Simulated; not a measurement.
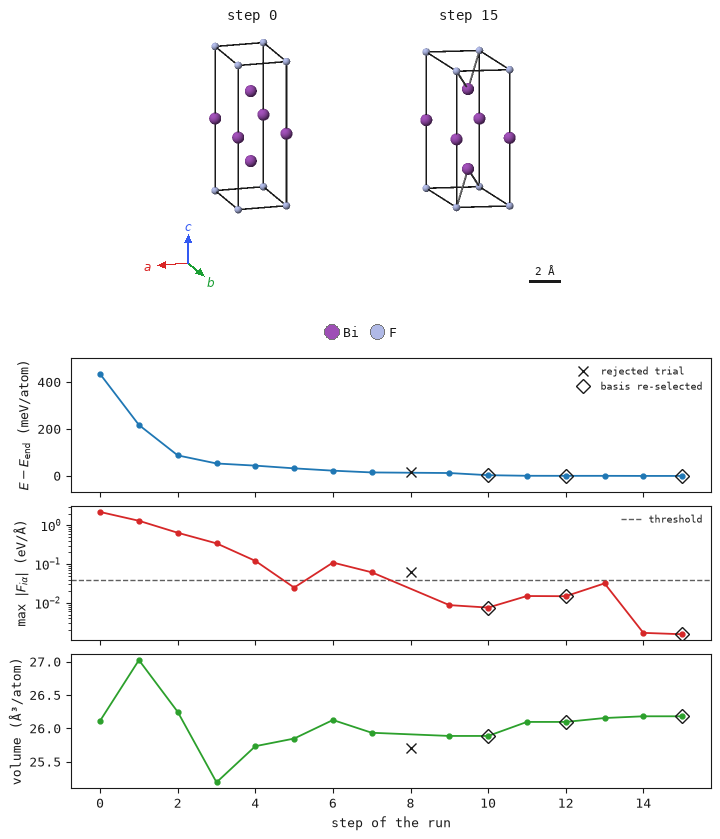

First and last geometry of a relaxation of solid Bi3F (a generated structure, set up in Cmmm) (coarse preliminary run), with the history of the run. A ball-and-stick model of the cell of the calculation, seen from a free direction.

All numbers below come from an electronic-structure code, DFT PBE, scalar-relativistic, plane waves, PAW. Set-up: plane-wave cutoff 420 eV; k-point mesh 6 × 6 × 2; occupations gaussian; smearing width 0.1 eV; no spin polarisation; cell and atoms relaxed; force threshold 0.04 eV/Å; at most 70 steps.

**Read the history and describe the run.**

It converged. The largest moves relative to the cell, 0.50 Å, are those of Bi atoms. F stays in place. Cell: a = b 3.224 → 3.500 Å (+8.6 %), c 10.543 → 9.964 Å (−5.5 %), γ 107.6° → 120.9°. Volume +0.3 %. Near-neighbour distances that change, for instance: Bi–F 3.314 → 2.688 Å. The space group stays Cmmm (No. 65). After 11 accepted moves (15 points after the start) the energy has fallen by 434 meV per atom. Largest force component: 2.2 eV/Å at the start, 0.0016 eV/Å at the end. Pressure: 5.60 GPa at the start and 0.03 GPa at the end. The line search rejected the trial step at point 8 of the run, counted from 0. At 3 points the geometry stayed and the basis and grid were re-selected for the new cell (energy shift of 9.2 meV per atom at most each time). The run took 60 s on 1 thread of AMD EPYC 7B13 (Zen 3), with other jobs on the host, peak memory 0.47 GiB.

Limits of the set-up: without a dispersion correction the spacing of layers or molecules that only dispersion holds together is unreliable.
